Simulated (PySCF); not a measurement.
## Excited-state calculation of SiH$_{2}$F$_{2}$

The run: excited-state calculation of SiH$_{2}$F$_{2}$ (difluorosilane). Method and program: TDDFT wB97X-D/def2-SVPD, vertical, IEF-PCM dimethylsulfoxide (non-equilibrium linear response), core orbitals frozen in the response (PySCF 2.14.0).

The geometry comes from this level: PBE0-D3(BJ)/def2-SVP. It belongs to a series of runs on one base structure; here: solvent dimethylsulfoxide.

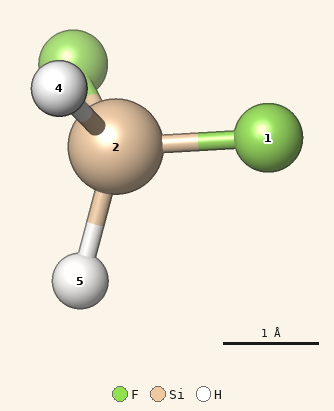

*The input geometry (ball-and-stick view, seen at a tilt; atoms are numbered from 1 in the order of the input).*

The input
```
{"job": {"kind": "uv", "xc": "wB97X-D", "basis": "def2-SVPD", "solvent": "dimethylsulfoxide", "nstates": 6, "ntriplets": 0}, "charge": 0, "multiplicity": 1}
F     -1.283127    -1.053623    -0.140963
Si    -0.018013    -0.059867    -0.044639
F      1.315712    -0.953497    -0.181191
H     -0.019196     0.578263     1.290811
H     -0.073666     0.884917    -1.183038
```

The first line tells a small driver script what to run in PySCF; the rest is the geometry in Å.

Run as:
```bash
OMP_NUM_THREADS=1 python <driver script> task.json out
```

Log
```
coarse grid: 5040 points
cycle   1  E = -490.0662090004  dE =  1.638e-03  |g| = 6.512e-01  |ddm| = 2.334e+00
cycle   2  E = -490.0546469865  dE =  1.156e-02  |g| = 7.605e-01  |ddm| = 1.158e+00
cycle   3  E = -490.1427636773  dE = -8.812e-02  |g| = 3.154e-02  |ddm| = 4.447e-01
cycle   4  E = -490.1429883124  dE = -2.246e-04  |g| = 6.250e-03  |ddm| = 8.066e-02
cycle   5  E = -490.1430039308  dE = -1.562e-05  |g| = 8.047e-04  |ddm| = 3.977e-02
cycle   6  E = -490.1430042133  dE = -2.826e-07  |g| = 1.357e-04  |ddm| = 5.203e-03
final grid: 45880 points
cycle   7  E = -490.2034008034  dE = -3.561e-05  |g| = 6.772e-03  |ddm| = 6.673e-02
cycle   8  E = -490.2034003486  dE =  4.547e-07  |g| = 7.683e-03  |ddm| = 1.505e-02
cycle   9  E = -490.2034090935  dE = -8.745e-06  |g| = 3.050e-04  |ddm| = 4.118e-03
cycle  10  E = -490.2034091598  dE = -6.636e-08  |g| = 1.009e-04  |ddm| = 1.592e-03
cycle  11  E = -490.2034091646  dE = -4.719e-09  |g| = 1.836e-05  |ddm| = 3.369e-04
cycle  12  E = -490.2034091648  dE = -1.976e-10  |g| = 8.941e-06  |ddm| = 5.492e-05
```

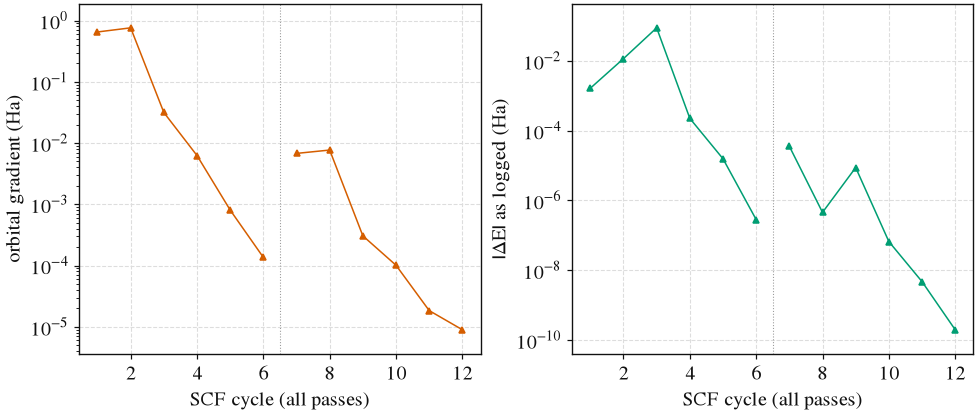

*Convergence of the self-consistent field: orbital gradient and size of the energy change against the SCF cycle. The dotted line marks the change from a coarse to the final integration grid.*

The first 6 cycles use a coarse grid, the final grid takes over at cycle 7, and the field converges after 12 cycles in all.

```
converged SCF energy = -490.2034091648

Static polarisability (au): isotropic 31.453, principal 30.292 30.783 33.285

Singlet excitations
state   eV       nm        f      main configurations
  1   8.6344    143.6   0.00000   H->L+1 0.98
  2   8.8724    139.7   0.05934   H->L 0.86, H->L+2 0.10
  3   9.9597    124.5   0.20742   H->L+2 0.81, H->L+3 0.10
  4  11.0058    112.7   0.13075   H-1->L+1 0.80, H-2->L 0.15
  5  11.1276    111.4   0.41945   H->L+3 0.85
  6  11.1604    111.1   0.25054   H-1->L 0.78, H-1->L+2 0.15
```

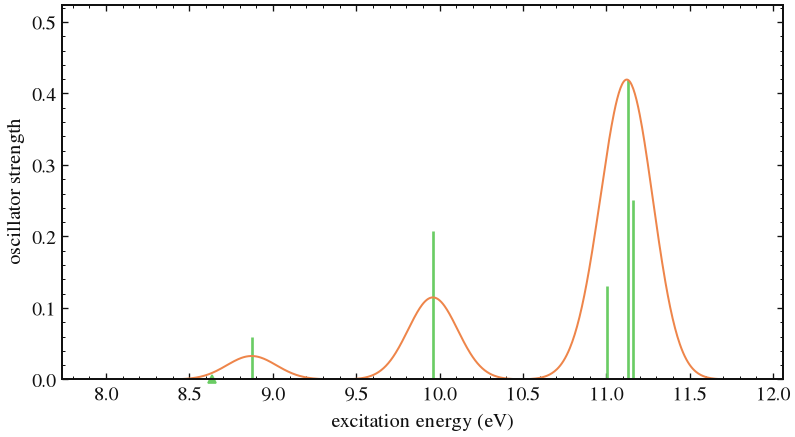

*Computed excitations as sticks (degenerate states added up, dark ones marked on the axis), with a Gaussian envelope of 0.35 eV full width at half maximum, scaled to the tallest.*

Of the 6 states the lowest lies at 8.63 eV (f = 0.000); the strongest line is at 11.13 eV, or 111 nm (f = 0.419).

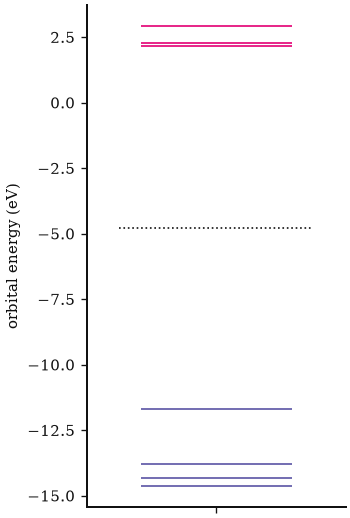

*Orbital energies near the frontier; the dotted line parts filled from empty levels, and levels within 0.02 eV of each other stand side by side.*

Highest filled −11.70 eV, lowest empty 2.16 eV, 13.86 eV apart.

Summary

| quantity | value |
| --- | --- |
| outcome | converged |
| total energy | −490.203409 hartree |
| HOMO | −11.70 eV |
| LUMO | 2.16 eV |
| dipole moment | 2.18 D |
| mean polarisability | 31.45 a.u. |
| lowest excitation | 8.63 eV |
| hardware | 1 CPU thread, shared host |
| wall time | 6.9 s |
| peak memory | 0.39 GiB |

Hardware: one thread of Intel Xeon at 2.5 GHz. The machine was shared with other jobs.
